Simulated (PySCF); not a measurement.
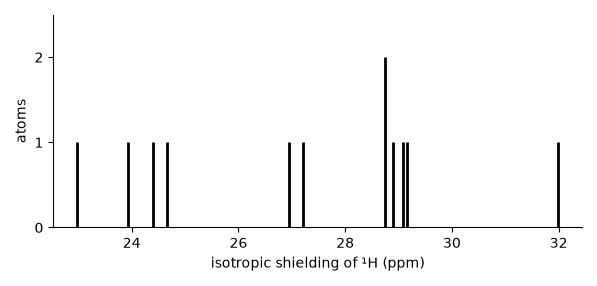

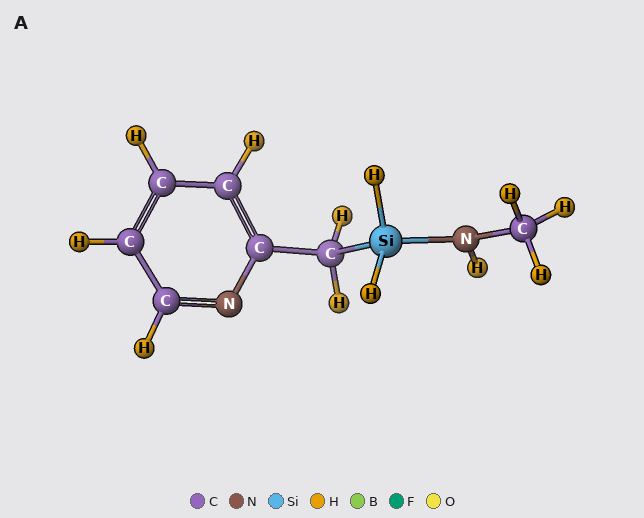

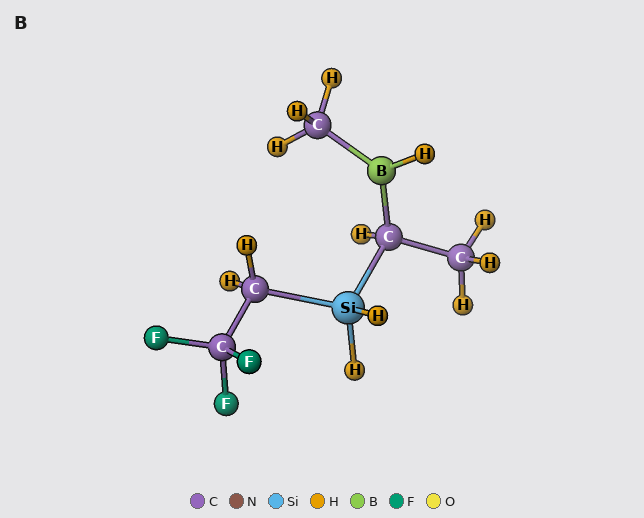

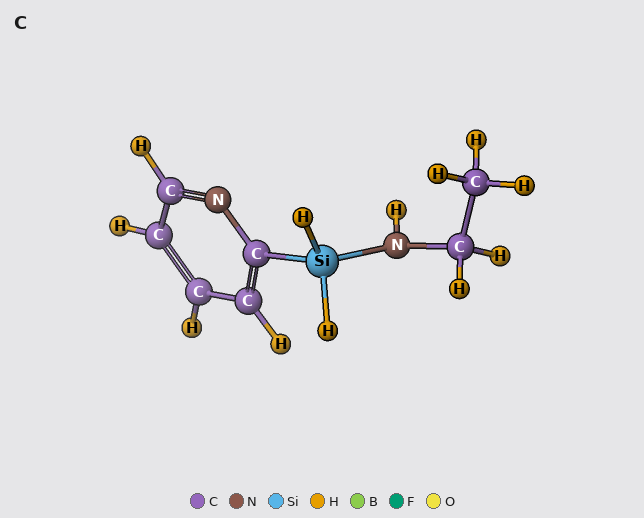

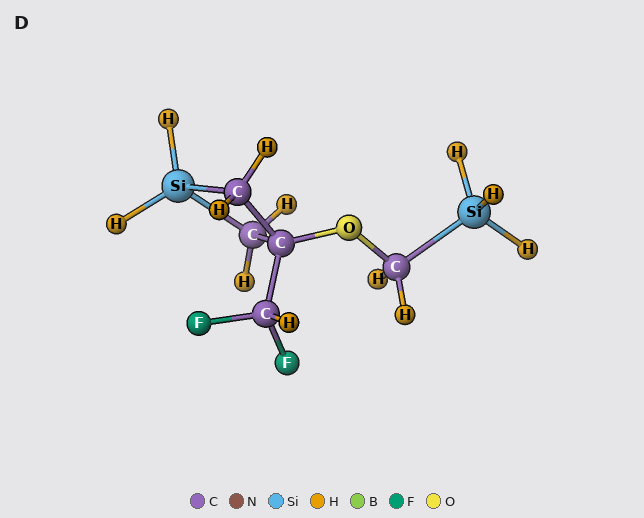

The sticks are computed shieldings of one of the molecules, for one fixed geometry (GFN2-xTB) with near-equal lines merged to their mean. Low shielding means a high chemical shift. Method: GIAO PBE0/pcSseg-1 NMR shielding, non-relativistic, gas phase (PySCF 2.14.0).

**Which molecule gives this pattern?**

A, `CN[SiH2]Cc1ccccn1`. Its 12 H atoms give lines at 22.98, 23.93, 24.41, 24.66, 26.95, 27.21, 28.76 (2 atoms), 28.89, 29.08, 29.16, 31.99 ppm.

The geometry is semi-empirical. Around B, Si such bond lengths and angles can be off by a tenth of an ångström or more and by several degrees, and values that hang on the shape move with them.

Run times: 4 timed runs behind this (PBE0/pcSseg-1 NMR shielding; inputs of 22 atoms) needed 99 s to 2.2 min of wall time each, on one thread of Arm Neoverse N1. The hosts were shared, so the times are rough.
